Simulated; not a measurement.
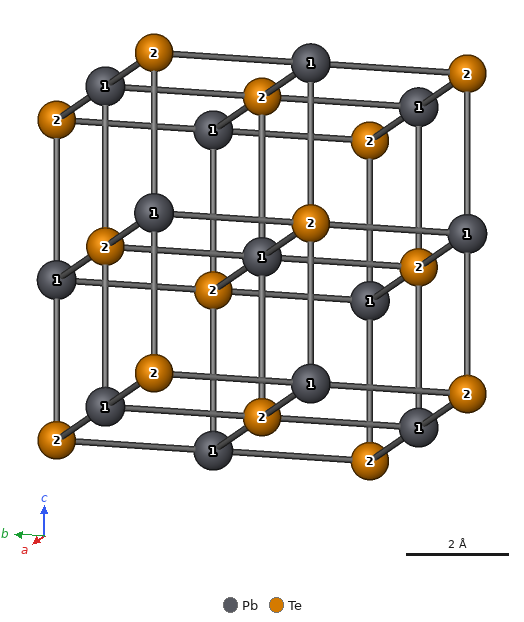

Figure 1. The structure as given in the input (ball-and-stick view of the cell 4 times as large as that of the calculation, set on its symmetry axes, seen at an oblique angle; atoms are numbered from 1 in the order of the input).

## Single-point calculation, with input and output: PbTe

System: PbTe (2 atoms in the cell).
Method: DFT, PBE, plane waves, PAW, spin-orbit coupling.

The structure was built on a prototype by a generator; it need not be a known phase. Figures and captions count atoms from 1; the log counts them from 0 in places.

**The input**
```yaml
crystal:
  lattice:
    - [0.0, 3.2270013417, 3.2270013417]
    - [3.2270013417, 0.0, 3.2270013417]
    - [3.2270013417, 3.2270013417, 0.0]
  atoms:
    - { symbol: Pb, position: [0.5, 0.5, 0.5] }
    - { symbol: Te, position: [0.0, 0.0, 0.0] }
basis:
  ecutwfc: "18.4 Ry"
  ecutrho_ratio: 4
  xc_grid: 3
kpoints:
  mp_grid: { grid: [8, 8, 8] }
hamiltonian:
  xc: pbe
scf:
  occupations: { method: gaussian, width: 0.05 }
  mixing: { algorithm: broyden, beta: 0.9, ndim: 16 }
output:
  forces: true
  stress: true
magnetization:
  noncollinear: true
  spin_orbit: true
```

Run on 4 threads of AMD EPYC (Zen 3), 64 GiB of memory available, shared host.

Run as:
```bash
dft run input.yaml --threads 4 --pin off --max-ram 9216MiB --backend cpu --events-out ev --progress --plain --runs-dir out
```

**The program's output**
```
Warning: basis.ecutwfc = 250.34475346308957 eV is below the records' recommended 420 eV, and the density's cutoff is lower with it unless basis.ecutrho_ratio is high enough to keep the records' density cutoff: compare with a run at a higher cutoff
Warning: basis.ecutrho_ratio = 4 (ecutrho = 1001.3790138523583 eV) is below the records' recommended 1680 eV
Engine: dft, x86_64-unknown-linux-gnu
Pseudopotentials: kind: paw_fr
Pseudopotential: Pb, paw_fr, valence charge 14, recommended cutoff 420 eV (normal), Pb.paw#standard-fr
Pseudopotential: Te, paw_fr, valence charge 16, recommended cutoff 420 eV (normal), Te.paw#standard-fr
Functional definition: PBE
  parameter kappa = 0.804
  parameter beta = 0.06672455060314922
  exchange = pbe_x(kappa = kappa, mu = beta*pi^2/3)
  correlation = pbe_c(beta = beta)
non-collinear run that drives no moment, with spin-orbit: no starting moment large enough to seed its density (crystal.atoms[].spin), no starting occupations that ask for one, no magnetisation constraint and no magnetic field, so the semilocal B_xc is pinned to zero
Crystal: 2 atoms, lattice volume = 67.209 Å³
Basis set: ecut = 250.34475346308957 eV, 609 PW (Γ), exchange–correlation on 72×72×72 points (27 copies of the dense FFT grid, shifted against one another)
Bands: 38, of which v1, the nominal top of the filled ones, is band 30 counted from 1 (29 counted from 0)
Symmetry: 48 space group operations + 48 with time reversal
Magnetic group: BNS 225.117 (UNI 1619), of the structure as read, at distance tolerance 4.1e-5 Å
k-points: 29 of 512
Projection manifold: j_resolved (fully-relativistic pseudo-atomic orbitals)
Non-local potential: Pb, projectors of the file, l = 0: 2, l = 1: 4, l = 2: 4, l = 3: 4
Non-local potential: Te, projectors of the file, l = 0: 2, l = 1: 4, l = 2: 4, l = 3: 4
PAW form: soft (Blöchl's): semilocal exchange-correlation on the pseudo side does not see the compensation charge
PAW one-centre angular grid: Pb, 590 points (default); XC on 96 Gauss nodes
PAW one-centre angular grid: Te, 590 points (default); XC on 64 Gauss nodes
Initial density: superposition of atomic densities (chi_scale 0.1, normalization cell, long waves kept (reshape's long-wave potential 0.00 eV rms))
Initial wavefunctions: pseudopotential atomic-orbital guess
Functional: x = pbe(κ = 0.804, μ = 0.2195149727645171), c = pbe(β = 0.06672455060314922)
SCF iter   1: F=—  HF=-18927.389336 eV  |F-HF|=—  |Δ(HF+E_count)|=         —  Δρ=2.94e-2  dr2=1.16e0  dr2_m=0.00e0 (ungated)  ethr=3.10e-3  |M|=0.00e0 ∫|m|=0.00e0 μB  |m|>n=0.0e0 m-floor=0.0e0 τ_xc=0.0e0  β_m=0.90  ⟨swp⟩=9.8  Hψ=3011  notcnv=0  defer=4
preconditioner: auto → none  [insulator: Δε(μ)=0.329 eV  Ē_g=14.172 eV  σ=0.050 eV  W_gap=1.00  n_scr=14 (ndim 16)  ℏωp=20.3 eV  f_vac=0.000  D(μ)=0.00/eV (n_scr^D=0)  ε∞_Penn≈3.0]
SCF iter   2: F=—  HF=-18927.603154 eV  |F-HF|=—  |Δ(HF+E_count)|=   2.14e-1  Δρ=3.22e-2  dr2=1.82e0  dr2_m=0.00e0 (ungated)  ethr=3.10e-3  |M|=0.00e0 ∫|m|=0.00e0 μB  |m|>n=0.0e0 m-floor=0.0e0 τ_xc=0.0e0  β_m=0.90  ⟨swp⟩=3.9  Hψ=1152  notcnv=0  defer=84  κ⁻¹=1.0e0(r=1)
SCF iter   3: F=—  HF=-18927.017154 eV  |F-HF|=—  |Δ(HF+E_count)|=   5.86e-1  Δρ=3.42e-3  dr2=1.65e-2  dr2_m=0.00e0 (ungated)  ethr=3.10e-3  |M|=0.00e0 ∫|m|=0.00e0 μB  |m|>n=0.0e0 m-floor=0.0e0 τ_xc=0.0e0  β_m=0.90  ⟨swp⟩=3.1  Hψ=1125  notcnv=0  defer=80  κ⁻¹=3.1e-3(r=2)
SCF iter   4: F=—  HF=-18927.010991 eV  |F-HF|=—  |Δ(HF+E_count)|=   6.16e-3  Δρ=8.24e-4  dr2=6.04e-4  dr2_m=0.00e0 (ungated)  ethr=5.51e-5  |M|=0.00e0 ∫|m|=0.00e0 μB  |m|>n=0.0e0 m-floor=0.0e0 τ_xc=0.0e0  β_m=0.90  ⟨swp⟩=2.0  Hψ=1064  notcnv=0  defer=80  κ⁻¹=3.8e-4(r=3)
SCF iter   5: F=—  HF=-18927.010794 eV  |F-HF|=—  |Δ(HF+E_count)|=   1.97e-4  Δρ=1.31e-4  dr2=1.20e-5  dr2_m=0.00e0 (ungated)  ethr=2.01e-6  |M|=0.00e0 ∫|m|=0.00e0 μB  |m|>n=0.0e0 m-floor=0.0e0 τ_xc=0.0e0  β_m=0.90  ⟨swp⟩=2.0  Hψ=799  notcnv=0  defer=80  κ⁻¹=2.0e-5(r=4)
SCF iter   6: F=—  HF=-18927.010793 eV  |F-HF|=—  |Δ(HF+E_count)|=   1.21e-6  Δρ=2.38e-5  dr2=4.93e-7  dr2_m=0.00e0 (ungated)  ethr=4.00e-8  |M|=0.00e0 ∫|m|=0.00e0 μB  |m|>n=0.0e0 m-floor=0.0e0 τ_xc=0.0e0  β_m=0.90  ⟨swp⟩=2.0  Hψ=940  notcnv=0  defer=80  κ⁻¹=4.6e-7(r=5)
SCF iter   7: F=-18927.010793 eV  HF=-18927.010793 eV  |F-HF|=1.84e-8  |Δ(HF+E_count)|=   1.53e-7  Δρ=4.14e-6  dr2=2.59e-8  dr2_m=0.00e0 (ungated)  ethr=3.33e-10  |M|=0.00e0 ∫|m|=0.00e0 μB  |m|>n=0.0e0 m-floor=0.0e0 τ_xc=0.0e0  ⟨swp⟩=4.0  Hψ=1675  notcnv=0
SCF 1 converged in 7 iterations: F = -18927.010793 eV  dr2 = 2.59e-8
  greatest PAW one-centre occupation: 1.007 electrons in one spin orbital (limit 2), on the Te atom at site 1 (counted from 0), in its partial waves of l = 2
SCF converged after 7 iterations
Stability not checked: this state was not tested for a lower state beside it, because the mixer in use, unlike msr1, does not test its closes by its own steps (another_mixer; see scf.mixing.algorithm and scf.lower_state_search)
Magnetization: |M| = 0.0000 μB,  M = (+0.0000, +0.0000, +0.0000) μB
Absolute magnetization: 0.0000 μB (∫|m|)
  site 0: m = (+0.0000, +0.0000, +0.0000) μB, |m| = 0.0000 μB  (R = 1.33 Å)
  site 1: m = (+0.0000, +0.0000, +0.0000) μB, |m| = 0.0000 μB  (R = 1.33 Å)
Free energy (F): -18927.010793 eV
Harris-Foulkes:  -18927.010793 eV  (|F-HF|=1.84e-8)
Internal energy: -18927.010455 eV  (E = F + TS)
E sigma→0 (E₀):  -18927.010624 eV
Entropy (-TS):   -0.000338 eV (-0.169 meV/atom)
Fermi energy:    8.791566 eV
--- Per-component energies (eV) ---
  E_band       = -319.675408
  E_kinetic    = 480.445321
  E_local      = -2379.307778  (includes V_loc(G=0)·N_el)
  E_nonlocal   = 33.140757
  E_hartree    = 1249.116154
  E_xc         = -347.976773
  E_vxc        = -240.100500  (∫ρ·V_xc dr)
  E_paw        = -15105.970389  (= ΣΔE_a)
  E_vpaw       = -712.083178  (= ΣTr[D̂ρ^β])
  E_aug_tail   = -0.003459  (compensation charges beyond the density's cutoff)
  E_ewald      = -2856.454288
  E_smearing   = -0.000338  (= −TS)
  E_closure    = -0.000000  (closes the sum)
  Σ components = -18927.010793   (vs F -18927.010793, Δ=0.00e0)
--- Forces (eV/Å), atoms counted from 1 ---
  atom   1  Pb     0.00000000     0.00000000    -0.00000000
  atom   2  Te     0.00000000    -0.00000000    -0.00000000
  max |Σ_I F_I| component: 8.94e-29 eV/Å
--- Stress (GPa, compression-positive) ---
        2.085336       0.000000       0.000000
        0.000000       2.085336       0.000000
       -0.000000      -0.000000       2.085336
  P = ⅓ Tr σ = 2.0853 GPa (20.853 kbar)
```

**Results in brief**

| quantity | value |
| --- | --- |
| outcome | converged |
| space group (tolerance 0.01 Å) | Fm-3m (225) |
| electrons treated | 30 |
| free energy | −18927.0108 eV |
| Fermi energy | 8.792 eV |
| net moment of the cell | 0.00 μB |
| integrated absolute moment | 0.00 μB |
| pressure | 2.09 GPa |
| largest force (length of the vector) | under 0.001 eV/Å |
| wall time | 2.2 s (CPU time 7.2 s) |
| peak memory | 0.54 GiB |

**Remarks**

Settings chosen away from the usual ones: basis.xc_grid = 3, basis.ecutwfc = "18.4 Ry", scf.mixing.algorithm = "broyden", scf.mixing.beta = 0.9, scf.mixing.ndim = 16. These settings are looser than, or depart from, a standard set-up, so the numbers are not reference values for this system. Warnings of the run: the cutoff is below the recommended one.
